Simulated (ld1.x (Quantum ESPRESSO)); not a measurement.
# Ytterbium: generating and testing an RRKJ potential

Aim: build the potential from the settings below, then test how well it stands in for the atom: other configurations, scattering, ghost states and the plane-wave cutoff that it needs.

Method: ld1.x (Quantum ESPRESSO) 7.5, LDA (PW92), scalar-relativistic.

## 1. The atom and the settings

Typed settings, in words:

| Quantity | Value |
| --- | --- |
| element | ytterbium (Yb, Z = 70) |
| type | norm-conserving RRKJ (Kleinman–Bylander form) |
| frozen core | [Kr] |
| valence charge | 34 |
| reference configuration | 4d10 4f14 5s2 5p6 5d0 6s2 6p0 |
| partial waves | 5p (bound): rc 1.55 bohr; 4d (bound): rc 0.90 bohr; 4f (bound): rc 1.00 bohr; 5s (bound): rc 1.45 bohr |
| occupied shells without a wave | 6s |
| local potential | the s channel |
| core correction | not asked for |

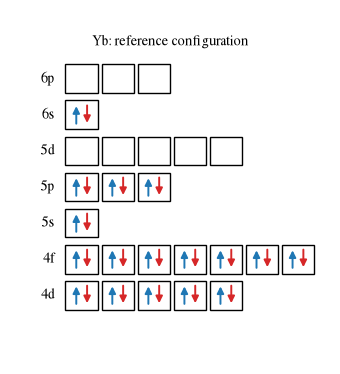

The outer shells as boxes. The arrows follow Hund's rule for the drawing; the calculation itself is spin-unpolarised.

An earlier all-electron run gives the scale for the radii.

All-electron outer shells of the reference configuration (LDA (PW92), scalar-relativistic, ld1.x):

```
shell  level (eV)  outermost node (bohr)  outermost maximum (bohr)
   4s     -459.05                   0.26                      0.46
   4p     -337.61                   0.26                      0.48
   4d     -177.78                   0.24                      0.49
   5s      -55.10                   0.58                      1.07
   5p      -27.59                   0.62                      1.24
   6s       -4.08                   1.46                      3.20
   4f       -3.24                      –                      0.49
   6p       -1.16                   1.81                      4.66
   5d       -0.83                   0.70                      2.12
```

## 2. The generation run

Contents of Yb.in:

```
 &input
   title='Yb', zed=70., rel=1, dft='PW', iswitch=3,
   config='[Xe] 4f14 5d0 6s2 6p0',
   nld=4, rlderiv=1.70, eminld=-15.0, emaxld=5.0, deld=0.04
 /
 &inputp
   pseudotype=2, tm=.false., rho0=0.005, lloc=0,
   nlcc=.false.,
   file_pseudopw='Yb.UPF', file_wfcaegen='ae.wfc', file_wfcncgen='nc.wfc', file_beta='beta', file_chi='chi'
 /
4
5P  2  1   6.00   0.00  1.55  1.55  0.0
4D  3  2  10.00   0.00  0.90  0.90  0.0
4F  4  3  14.00   0.00  1.00  1.00  0.0
5S  1  0   2.00   0.00  1.45  1.45  0.0
 &test
   configts(1)='4d10 4f14 5s2 5p6 5d0 6s2 6p0'
 /
```

Started as:

```sh
$ ld1.x < Yb.in > Yb.out
```

Output in Yb.out (without the banner and most projector matrices):

```text
     Program LD1 v.7.5
     --------------------------- All-electron run ----------------------------

     Yb
     scalar relativistic calculation

     atomic number is 70.00
     dft =PW   lsd =0 sic =0 latt =0  beta=0.20 tr2=1.0E-14
     Exchange-correlation= PW
                           (   1   4   0   0   0   0   0)
     mesh =1269 r(mesh) =  99.63413 a.u. xmin = -7.00 dx = 0.01250
     1 Ry =  13.60569312 eV, c = 137.03599908

     n l     nl                  e(Ry)          e(Ha)          e(eV)
     1 0     1S 1( 2.00)     -4497.5236     -2248.7618    -61191.9253
     2 0     2S 1( 2.00)      -762.0749      -381.0374    -10368.5572
     2 1     2P 1( 6.00)      -671.8919      -335.9460     -9141.5555
     3 0     3S 1( 2.00)      -171.7298       -85.8649     -2336.5028
     3 1     3P 1( 6.00)      -144.5492       -72.2746     -1966.6917
     4 0     4S 1( 2.00)       -33.7396       -16.8698      -459.0508
     4 1     4P 1( 6.00)       -24.8136       -12.4068      -337.6056
     3 2     3D 1(10.00)      -111.4019       -55.7009     -1515.6996
     5 0     5S 1( 2.00)        -4.0499        -2.0250       -55.1017
     5 1     5P 1( 6.00)        -2.0275        -1.0137       -27.5850
     4 2     4D 1(10.00)       -13.0666        -6.5333      -177.7806
     4 3     4F 1(14.00)        -0.2383        -0.1192        -3.2424
     5 2     5D 1( 0.00)        -0.0607        -0.0304        -0.8263
     6 0     6S 1( 2.00)        -0.2998        -0.1499        -4.0786
     6 1     6P 1( 0.00)        -0.0849        -0.0424        -1.1551

     final scf error:  6.4E-15 reached in  34 iterations

     Etot =  -28102.347740 Ry,  -14051.173870 Ha, -382351.919382 eV

     Ekin =   30621.671513 Ry,   15310.835757 Ha,  416629.065524 eV
     Encl =  -69197.461591 Ry,  -34598.730795 Ha, -941479.427292 eV
     Eh   =   11041.732869 Ry,    5520.866435 Ha,  150230.428963 eV
     Exc  =    -568.290531 Ry,    -284.145266 Ha,   -7731.986576 eV

     normalization and overlap integrals

     s(1S/1S) =  1.000000  <r> =   0.0197  <r2> =    0.0005  r(max) =   0.0125
     s(2S/2S) =  1.000000  <r> =   0.0834  <r2> =    0.0082  r(max) =   0.0708
     s(2P/2P) =  1.000000  <r> =   0.0742  <r2> =    0.0067  r(max) =   0.0572
     s(3S/3S) =  1.000000  <r> =   0.2169  <r2> =    0.0538  r(max) =   0.1997
     s(3P/3P) =  1.000000  <r> =   0.2164  <r2> =    0.0543  r(max) =   0.1972
     s(4S/4S) =  1.000000  <r> =   0.4881  <r2> =    0.2691  r(max) =   0.4557
     s(4P/4P) =  1.000000  <r> =   0.5185  <r2> =    0.3061  r(max) =   0.4790
     s(3D/3D) =  1.000000  <r> =   0.1962  <r2> =    0.0451  r(max) =   0.1595
     s(5S/5S) =  1.000000  <r> =   1.2076  <r2> =    1.6459  r(max) =   1.0661
     s(5P/5P) =  1.000000  <r> =   1.4523  <r2> =    2.4136  r(max) =   1.2386
     s(4D/4D) =  1.000000  <r> =   0.5603  <r2> =    0.3648  r(max) =   0.4912
     s(4F/4F) =  1.000001  <r> =   0.7910  <r2> =    0.8855  r(max) =   0.4851
     s(5D/5D) =  1.000000  <r> =   3.7019  <r2> =   18.1484  r(max) =   2.1202
     s(6S/6S) =  1.000000  <r> =   3.8712  <r2> =   17.1430  r(max) =   3.2027
     s(6P/6P) =  1.000000  <r> =   5.7226  <r2> =   37.9885  r(max) =   4.6600

     ------------------------ End of All-electron run ------------------------

     --------------------- Generating NC pseudopotential ---------------------

      Generating local pot.: lloc=0, matching radius rcloc =   1.4500

      Wfc   5P  rcut= 1.532  Estimated cut-off energy=       75.64 Ry
      This function has    0 nodes for 0 < r <    1.532

      Wfc   4D  rcut= 0.906  Estimated cut-off energy=      292.72 Ry
      This function has    0 nodes for 0 < r <    0.906

      Wfc   4F  rcut= 1.002  Estimated cut-off energy=      295.36 Ry
      This function has    0 nodes for 0 < r <    1.002

     ------------------- End of pseudopotential generation -------------------

     [... the all-electron block is printed once more ...]


     Computing logarithmic derivative in   1.70365

       Warning: n=3, l=2 expected 0 nodes, found 1
       Setting wfc to zero for this iteration
       (This warning will only be printed once per wavefunction)

     Computing logarithmic derivative in   1.70365
     Computing the partial wave expansion
       no projector for channel:   0
     R is outside the sphere for l=    1 j= 0.00
     R is outside the sphere for l=    2 j= 0.00
     R is outside the sphere for l=    3 j= 0.00

     ---------------------- Testing the pseudopotential ----------------------

     Yb
     scalar relativistic calculation

     atomic number is 70.00   valence charge is 34.00
     dft =PW   lsd =0 sic =0 latt =0  beta=0.20 tr2=1.0E-14
     mesh =1269 r(mesh) =  99.63413 xmin = -7.00 dx = 0.01250

     n l     nl             e AE (Ry)        e PS (Ry)    De AE-PS (Ry)
     3 2     4D   1(10.00)      -13.06663      -13.06663       -0.00000
     4 3     4F   1(14.00)       -0.23831       -0.23831        0.00000
     1 0     5S   1( 2.00)       -4.04990       -4.04992        0.00002
     2 1     5P   1( 6.00)       -2.02746       -2.02747        0.00001
     4 2     5D   1( 0.00)       -0.06073       -0.02083       -0.03990  !
     2 0     6S   1( 2.00)       -0.29977       -0.30874        0.00897  !
     3 1     6P   1( 0.00)       -0.08490       -0.08516        0.00027

     eps = 1.9E-15  iter = 21

     Etot =  -28102.347740 Ry,  -14051.173870 Ha, -382351.919382 eV
     Etotps = -1252.472590 Ry,    -626.236295 Ha,  -17040.757710 eV

     Ekin =     877.798072 Ry,     438.899036 Ha,   11943.051191 eV
     Encl =   -2242.897426 Ry,   -1121.448713 Ha,  -30516.174080 eV
     Ehrt =    1123.434105 Ry,     561.717052 Ha,   15285.099672 eV
     Ecxc =     -81.082487 Ry,     -40.541243 Ha,   -1103.183432 eV
     Epseu=    -929.724855 Ry,    -464.862427 Ha,  -12649.551061 eV

     ---------------------- End of pseudopotential test ----------------------
```

Wall time 6.1 s (1 thread, shared host). This counts the later configuration tests of the new file too.

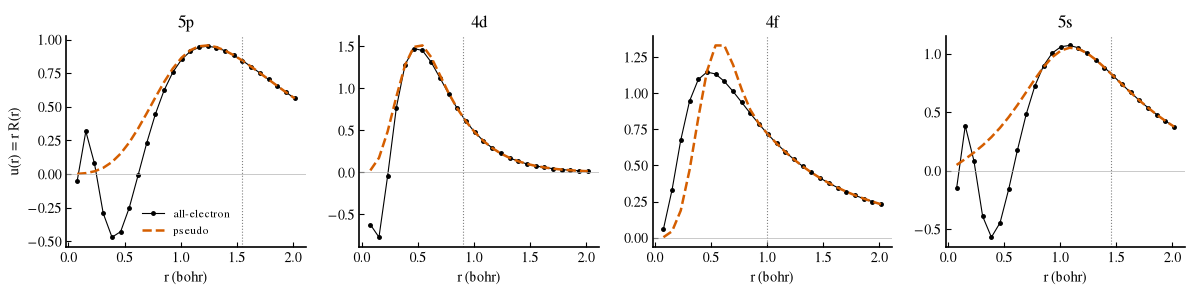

All-electron and pseudo partial waves (5p, 4d, 4f, 5s), with the matching radii dotted. The curves join 26 sampled radii, too few to resolve the innermost nodes.

[end of part 1 of 2]
